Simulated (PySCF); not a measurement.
Spin–spin coupling calculation of C$_{4}$H$_{7}$F

The run: spin–spin coupling calculation of C$_{4}$H$_{7}$F. Method and program: B3LYP/pcJ-1 indirect spin-spin coupling, non-relativistic, gas phase (PySCF 2.14.0).

The geometry comes from this level: PBE0-D3(BJ)/def2-SVP. Figures and captions count atoms from 1; the log counts them from 0 in places.

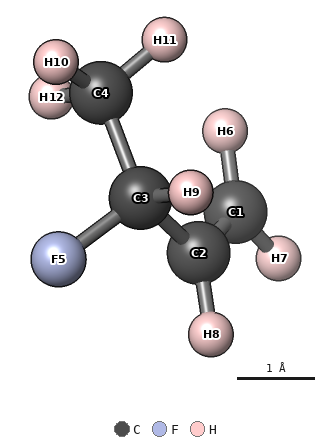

Fig. 1: The structure (ball-and-stick view, seen at a tilt; atoms are numbered from 1 in the order of the input). Bond lengths as drawn: C–C 1.33 to 1.51 Å, C–F 1.39 Å and C–H 1.09 to 1.11 Å.

### The input
```
{"job": {"xc": "B3LYP", "basis": "pcJ-1", "kind": "j"}, "charge": 0, "multiplicity": 1}
C      1.582232     0.747839     0.111420
C      1.040425    -0.451536    -0.096332
C     -0.414400    -0.801262    -0.006942
C     -1.374842     0.362298     0.026887
F     -0.723535    -1.606199    -1.093883
H      0.979071     1.625698     0.360868
H      2.662553     0.897614     0.042850
H      1.682353    -1.305279    -0.344761
H     -0.562765    -1.428860     0.894098
H     -2.408016    -0.012186     0.030882
H     -1.226294     0.969338     0.931689
H     -1.236783     1.002535    -0.856777
```

The first line tells a small driver script what to run in PySCF; the rest is the geometry in Å.

Hardware: 1 CPU thread, shared host.

Run as:
```bash
OMP_NUM_THREADS=1 python <driver script> task.json out
```

### What the program printed
```
coarse grid: 9776 points
cycle   1  E = -256.3642975284  dE =  3.265e-01  |g| = 5.742e-01  |ddm| = 2.629e+00
cycle   2  E = -256.3239476720  dE =  4.035e-02  |g| = 7.913e-01  |ddm| = 9.292e-01
cycle   3  E = -256.4250804052  dE = -1.011e-01  |g| = 8.616e-02  |ddm| = 5.497e-01
cycle   4  E = -256.4262148739  dE = -1.134e-03  |g| = 4.085e-02  |ddm| = 8.198e-02
cycle   5  E = -256.4265641984  dE = -3.493e-04  |g| = 8.737e-03  |ddm| = 3.173e-02
cycle   6  E = -256.4265776932  dE = -1.349e-05  |g| = 4.184e-03  |ddm| = 8.247e-03
cycle   7  E = -256.4265819814  dE = -4.288e-06  |g| = 4.461e-04  |ddm| = 3.228e-03
final grid: 94040 points
cycle   8  E = -256.4708931420  dE = -1.157e-04  |g| = 6.615e-03  |ddm| = 2.225e-02
cycle   9  E = -256.4708859219  dE =  7.220e-06  |g| = 9.252e-03  |ddm| = 1.016e-02
cycle  10  E = -256.4709019840  dE = -1.606e-05  |g| = 9.330e-04  |ddm| = 5.991e-03
cycle  11  E = -256.4709020885  dE = -1.045e-07  |g| = 4.709e-04  |ddm| = 9.749e-04
cycle  12  E = -256.4709021279  dE = -3.931e-08  |g| = 4.083e-05  |ddm| = 3.053e-04
cycle  13  E = -256.4709021282  dE = -3.456e-10  |g| = 1.407e-05  |ddm| = 4.850e-05
```

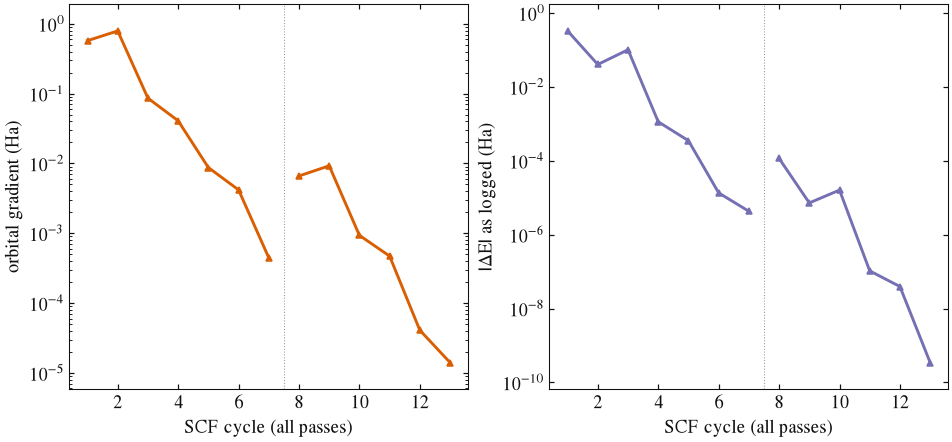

Fig. 2: Convergence of the self-consistent field: orbital gradient and size of the energy change against the SCF cycle. The dotted line marks the change from a coarse to the final integration grid. The first 7 cycles use a coarse grid, the final grid takes over at cycle 8, and the field converges after 13 cycles in all.

```
converged SCF energy = -256.4709021282

Indirect spin-spin couplings (Hz)
  i      j    bonds     total        FC       PSO       DSO        SD
  0 C    1 C    1     76.917    86.873   -10.108     0.151         -
  0 C    2 C    2      2.472     2.532    -0.041    -0.019         -
  0 C    3 C    3      3.686     3.752    -0.072     0.006         -
  0 C    4 F    3      8.673    10.834    -0.570    -0.324    -1.268
  0 C    5 H    1    164.390   163.400     0.394     0.596         -
  0 C    6 H    1    170.530   169.567     0.430     0.533         -
  0 C    7 H    2     -0.045     1.661    -1.200    -0.506         -
  0 C    8 H    3      5.175     5.242     0.262    -0.329         -
  0 C    9 H    4      1.376     1.438     0.300    -0.362         -
  0 C   10 H    4      1.169     1.269    -0.211     0.111         -
  0 C   11 H    4     -0.190    -0.087    -0.192     0.089         -
  1 C    2 C    1     50.749    52.049    -1.572     0.272         -
  1 C    3 C    2      0.578     0.754    -0.176     0.000         -
  1 C    4 F    2     23.160    26.788    -4.038     0.006     0.404
  1 C    5 H    2     -1.923    -0.005    -1.457    -0.462         -
  1 C    6 H    2     -0.861     0.953    -1.329    -0.485         -
  1 C    7 H    1    164.359   163.371     0.125     0.863         -
  1 C    8 H    2     -4.373    -4.297    -0.050    -0.026         -
  1 C    9 H    3      9.349     9.427     0.365    -0.443         -
  1 C   10 H    3     -0.073     0.129    -0.164    -0.038         -
  1 C   11 H    3      3.561     3.650    -0.109     0.020         -
  2 C    3 C    1     41.867    42.717    -1.090     0.241         -
  2 C    4 F    1   -219.570  -271.071    27.641     0.817    23.043
  2 C    5 H    3      6.186     6.228    -0.098     0.057         -
  2 C    6 H    3     12.704    12.753     0.355    -0.404         -
  2 C    7 H    2      0.328     0.509    -0.095    -0.086         -
  2 C    8 H    1    150.771   150.016    -0.445     1.200         -
  2 C    9 H    2     -6.046    -5.912    -0.090    -0.044         -
  2 C   10 H    2      1.838     1.804     0.051    -0.016         -
  2 C   11 H    2     -6.740    -6.634    -0.074    -0.032         -
  3 C    4 F    2     20.640    22.558    -2.372    -0.085     0.538
  3 C    7 H    3      4.833     4.897     0.410    -0.474         -
  3 C    8 H    2     -0.952    -0.820     0.012    -0.144         -
  3 C    9 H    1    136.623   134.860     1.084     0.678         -
  3 C   10 H    1    129.729   127.826     1.221     0.681         -
  3 C   11 H    1    135.817   134.075     1.031     0.711         -
  4 F    5 H    4     -4.979    -4.142     1.047    -1.137    -0.746
  4 F    6 H    4     -3.025    -3.028     1.139    -1.246     0.110
  4 F    7 H    3     13.059    12.308     0.998     0.051    -0.298
  4 F    8 H    2     52.063    47.657     9.077    -0.985    -3.687
  4 F    9 H    3     10.540     9.666     1.534    -0.137    -0.523
  4 F   10 H    3     50.951    51.932     1.218    -2.079    -0.120
  4 F   11 H    3      6.170     5.341     1.378    -0.324    -0.226
  5 H    6 H    2      1.171     0.946     3.582    -3.357         -
  5 H    7 H    3     19.272    19.791     2.625    -3.144         -
  5 H    8 H    4     -2.868    -2.738     0.849    -0.979         -
  6 H    7 H    3     12.435    12.863     0.134    -0.562         -
  6 H    8 H    4     -2.722    -2.606     1.415    -1.531         -
  6 H    9 H    5     -0.150    -0.051     1.450    -1.549         -
  7 H    8 H    3      3.202     3.236     0.567    -0.601         -
  7 H    9 H    4      1.596     1.696     1.772    -1.872         -
  7 H   10 H    4     -0.312    -0.177     1.592    -1.726         -
  7 H   11 H    4     -0.598    -0.491     1.387    -1.493         -
  8 H    9 H    3      4.543     4.626     0.249    -0.332         -
  8 H   10 H    3      2.309     2.380     0.182    -0.254         -
  8 H   11 H    3     13.912    14.039     2.706    -2.833         -
  9 H   10 H    2    -15.243   -15.372     2.576    -2.447         -
  9 H   11 H    2    -13.111   -13.225     2.509    -2.396         -
 10 H   11 H    2    -13.904   -14.038     2.530    -2.396         -
```

### Results in brief

| quantity | value |
| --- | --- |
| outcome | converged |
| total energy | −256.470902 hartree |
| HOMO | −7.63 eV |
| LUMO | −0.31 eV |
| dipole moment | 1.82 D |
| wall time | 19 s |
| peak memory | 0.85 GiB |

Hardware: one thread of Arm Neoverse V1. The machine was shared with other jobs.
